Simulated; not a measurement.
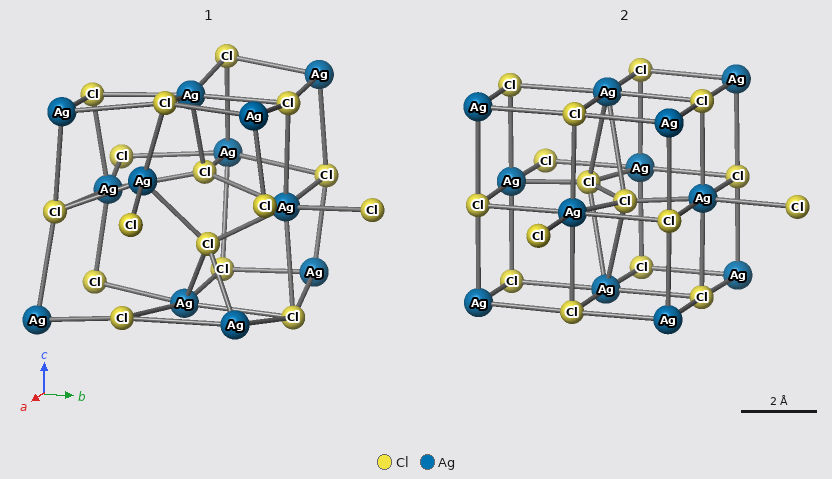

Two geometries of a defect cell of composition Cl$_{33}$Ag$_{32}$ (cell charge +1), drawn at one scale. One is the start of a relaxation, the other its converged end. Style: ball-and-stick. Shown: the atoms within 5.0 Å of the atom that moves most (axes of the cell of the calculation (origin shifted)), slightly off an axis.

The calculation used an electronic-structure code, DFT, PBEsol, PAW, plane waves. Set-up: plane-wave cutoff 420 eV; k-point mesh 1 × 1 × 1; mesh shifted by (0.25, 0.25, 0.25); collinear spin; atoms relaxed in a fixed cell; force threshold 0.03 eV/Å; at most 80 steps.

Question: Which one is relaxed?

Answer: Structure 1 is the relaxed one. The atom that moves furthest is a Cl atom (1.24 Å along [2 1 −3]). Largest moves by element: Cl 1.24 Å, Ag 1.06 Å. The cell stays as it was. Near-neighbour distances that change, for instance: Ag–Cl 3.798 → 2.512 Å, Ag–Cl 2.988 → 4.120 Å, Ag–Cl 2.755 → 3.884 Å, Ag–Cl 2.741 → 3.722 Å. New bonds form, among them: Ag–Cl (3.61 → 2.72 Å), Ag–Cl (3.80 → 2.51 Å). Bonds break, among them: Ag–Cl (2.73 → 3.56 Å), Ag–Cl (2.73 → 3.60 Å), Ag–Cl (2.74 → 3.72 Å), Ag–Cl (2.76 → 3.88 Å). Bond angles that change, for instance: Cl–Ag–Cl 156.8° → 89.2°, Cl–Ag–Cl 112.1° → 76.1°, Cl–Ag–Cl 91.4° → 126.1°. Over 22 geometry steps the energy falls by 4.037 eV per cell of the calculation. Largest force component: 4.3 eV/Å at the start, 0.022 eV/Å at the end. The forces were under the threshold at step 9, but the run went on from there. The program noted that the starting moments weren't kept. The run took 29 s on 1 × NVIDIA GB200 with 8 threads of Arm Neoverse-V2, peak memory 2.1 GiB.

Limits of the set-up: the cell is charged, on a uniform background, and energies carry no finite-size correction.
